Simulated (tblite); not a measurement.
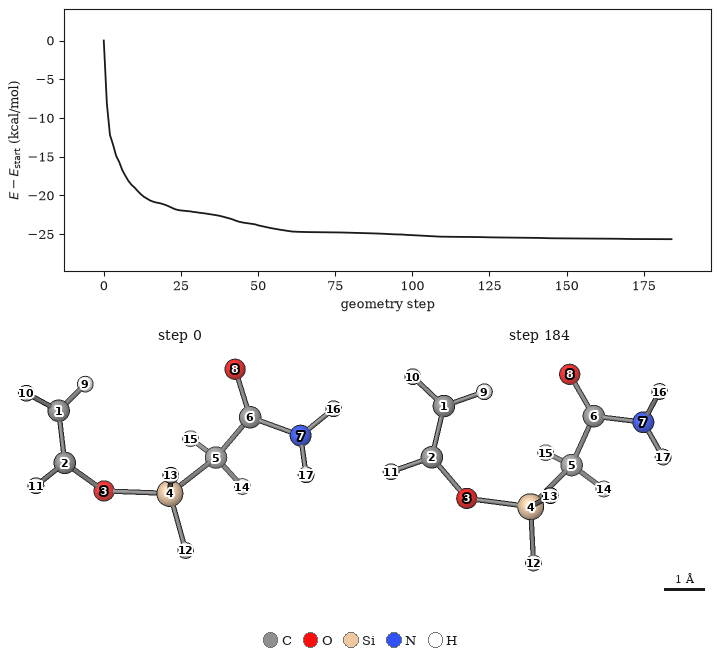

First and last geometry of a relaxation of C$_{4}$H$_{9}$NO$_{2}$Si, with the history of the run. A ball-and-stick model, seen face on.

Computed with GFN2-xTB geometry optimisation, gas phase (tblite). 

What do the curves and the structures tell?

It converged. The atom that moves furthest after the best rigid fit is H9 (1.15 Å). By element the largest moves are H 1.15 Å, O 0.66 Å, C 0.65 Å, N 0.55 Å, Si 0.35 Å. Near-neighbour distances that change, for instance: O3–Si4 1.754 → 1.616 Å, Si4–C5 1.844 → 1.923 Å, C6–N7 1.432 → 1.357 Å, N7–H16 1.066 → 1.006 Å. Bond angles that change, for instance: C2–O3–Si4 121.9° → 137.3°, O3–Si4–H12 106.5° → 99.1°, O3–C2–H11 117.2° → 110.9°. Among other motions, groups turn about C2–O3 by about 65°, O3–Si4 by about 55°, C6–N7 by about 30°. After 184 geometry steps the energy has fallen by 25.6 kcal/mol. The run took 2.1 s on 1 thread of Arm Neoverse N1, on a shared host.
